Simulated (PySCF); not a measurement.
Run report: SiH₄S, polarizability calculation

SiH₄S, computed with HF/cc-pVTZ, RHF (PySCF 2.14.0).

The geometry comes from this level: PBE0-D4/def2-TZVP.

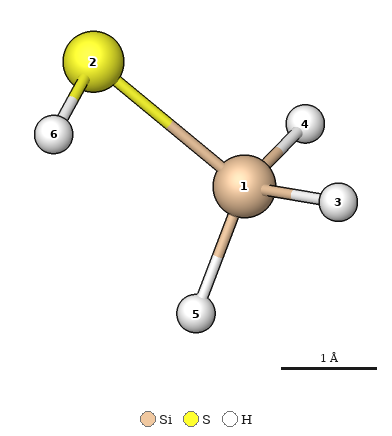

*The structure as given in the input (ball-and-stick view, seen at a tilt; atoms are numbered from 1 in the order of the input).*

Bond lengths as drawn: H–S 1.34 Å, H–Si 1.48 Å and S–Si 2.14 Å.

The input (calc.py):
```python
import numpy
from pyscf import gto
from pyscf.prop.polarizability import rhf

molecule = gto.M(
    atom='''
Si    -0.320875    -0.497754    -0.823921
S      1.714549    -0.023811     2.632011
H     -3.079876    -0.140407    -0.456558
H      0.205224    -3.133733    -1.610992
H      0.566540     1.287281    -2.798873
H      0.994185     2.387291     2.971216
''',
    verbose=3,
    basis='cc-pvtz',
    charge=0,
    unit='bohr',
    spin=0,
    max_memory=40,
)

mf = molecule.RHF()
mf.conv_tol = 1e-08
mf.direct_scf_tol = 1e-13
mf.max_cycle = 60
mf.kernel()

e_tot = mf.e_tot
print('Final energy', e_tot)
pol = rhf.Polarizability(mf)
alpha = pol.polarizability()
print('isotropic polarizability %.4f bohr^3' % (numpy.trace(alpha) / 3))
alpha_w = pol.polarizability_with_freq(freq=0.0774)
beta = pol.hyper_polarizability()
```

Run on 1 thread of Arm Neoverse N1, 24 GiB of memory available, shared host.

Launch command:
```bash
OMP_NUM_THREADS=1 python calc.py
```

Log:
```
converged SCF energy = -688.846143580244
Final energy -688.8461435802436
isotropic polarizability 43.7468 bohr^3
```

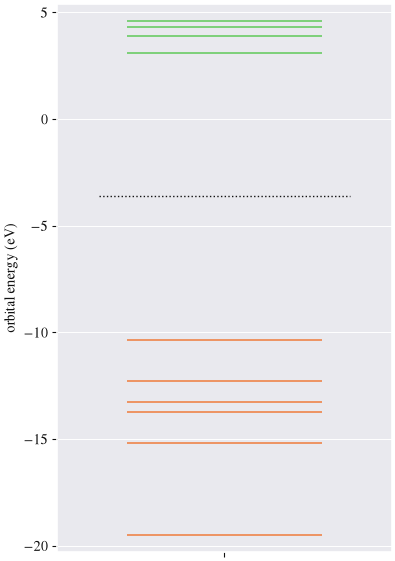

*Orbital energies near the frontier; the dotted line parts filled from empty levels, and levels within 0.02 eV of each other stand side by side.*

Highest filled −10.34 eV, lowest empty 3.09 eV, 13.43 eV apart.

Results in brief:

```tsv
quantity	value
outcome	converged
total energy	−688.846144 hartree
basis functions	124
HOMO	−10.34 eV
LUMO	3.09 eV
dipole moment	1.18 D
wall time	11 min
peak memory	0.13 GiB
```
